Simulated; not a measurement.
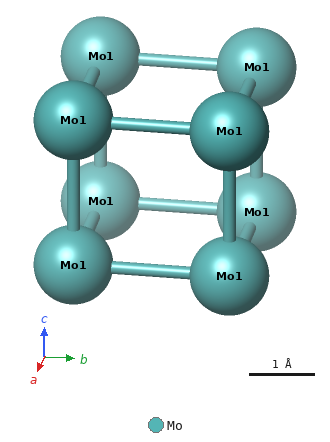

Fig. 1: The structure as given in the input (ball-and-stick view of the cell of the calculation, seen at an oblique angle; atoms are numbered from 1 in the order of the input). An atom can appear more than once, as a periodic image. Near neighbours in the periodic cell (some may lie outside the picture): Mo has 6 Mo at 2.46 Å.

## Single-point calculation, with input and output: Mo

Mo (Pm-3m, 1 atom in the cell), set up with DFT, PBEsol, plane waves, norm-conserving potentials, spin-orbit coupling.

**Input**
```yaml
crystal:
  lattice:
    - [2.4640054986, 0.0, 0.0]
    - [0.0, 2.4640054986, 0.0]
    - [0.0, 0.0, 2.4640054986]
  atoms:
    - { symbol: Mo, position: [0.0, 0.0, 0.0] }
kpoints:
  mp_grid: { grid: [15, 15, 15] }
  band_path:
    path:
      - [0.0, 0.0, 0.0]
      - [0.0, 0.5, 0.0]
      - [0.5, 0.5, 0.0]
      - [0.0, 0.0, 0.0]
      - [0.5, 0.5, 0.5]
      - [0.0, 0.5, 0.0]
      - [0.5, 0.5, 0.5]
      - [0.5, 0.5, 0.0]
    npoints: 8
scf:
  occupations: { method: fermi_dirac, width: 0.1 }
  max_iter: 100
hamiltonian:
  xc: pbesol
  pseudopotentials: { kind: nc }
output:
  forces: true
  stress: true
  eigenvalues: true
  populations: true
magnetization:
  spin_polarized: true
  spin_orbit: true
```

Run on 1 thread of Arm Neoverse V1, 112 GiB of memory available, shared host.

Command:
```bash
dft run input.yaml --threads 1 --pin off --max-ram 2048MiB --backend cpu --events-out ev --progress --plain --runs-dir out
```

**The program's output**
```
Error: 2 input errors — fix all and re-run
  1. inconsistent input (magnetization.spin_orbit, magnetization.noncollinear): true requires noncollinear: true — spin–orbit coupling acts on 2-spinor wavefunctions; set both flags
  2. inconsistent input (magnetization.spin_orbit, hamiltonian.pseudopotentials.kind): true requires a fully-relativistic hamiltonian.pseudopotentials.kind (nc_fr or paw_fr), or kind: all_electron without datasets and paw, which then solves Dirac's equation on LAPW. paw_fr resolves this project's PAW files (source: dft) by j as it reads them
```

**What the run reported**

```tsv
quantity	value
outcome	refused by the program
space group (tolerance 0.01 Å)	Pm-3m (221)
```

**Diagnosis**

A setting was made wrong on purpose: spin-orbit coupling on scalar files (`magnetization` and `hamiltonian.pseudopotentials`). The program refused the input: “2 input errors — fix all and re-run 1. inconsistent input (magnetization.spin_orbit, magnetization.noncollinear): true requires noncollinear: true — spin–orbit coupling acts on 2-spinor wavefunctions; set both flags 2 …”

Run time: the run behind this lasted 0.03 s of wall time on one thread of Arm Neoverse V1. The machine was shared with other jobs. The program was a development build.
